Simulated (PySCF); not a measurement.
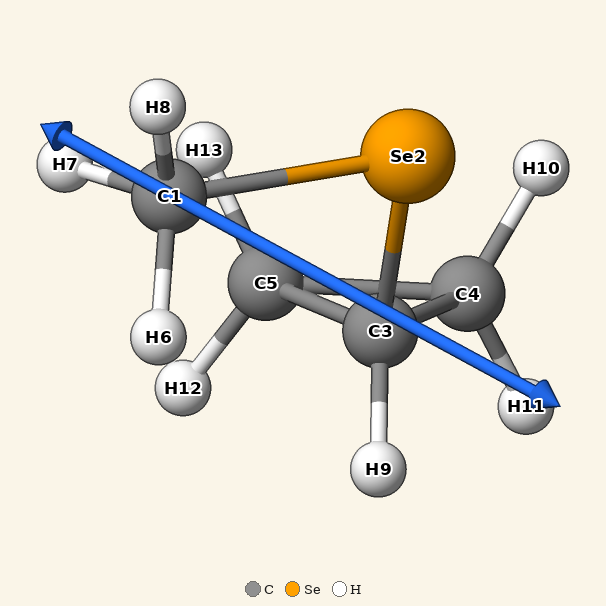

The double arrow shows the direction of the transition dipole to excited singlet state 6 (its length means nothing). The geometry was computed by an optimisation with GFN2-xTB. No frequency run is at hand to confirm it as a minimum. Properties computed with TDDFT CAM-B3LYP/def2-SVPD, vertical, gas phase, core orbitals frozen in the response (PySCF 2.14.0).

**Where does the transition lie, and how strong is it?**

7.01 eV (177 nm), oscillator strength 0.019, mainly HOMO → LUMO+5 (weight 0.51); transition dipole 0.84 D.

The geometry is semi-empirical. Around Se such bond lengths and angles can be off by a tenth of an ångström or more and by several degrees, and values that hang on the shape move with them.

Run time: the TDDFT CAM-B3LYP/def2-SVPD run behind this (13 atoms in its input) took 21 s (wall time) on one thread of AMD EPYC 9R45, with a peak memory of 0.84 GiB. The host was shared with other jobs.
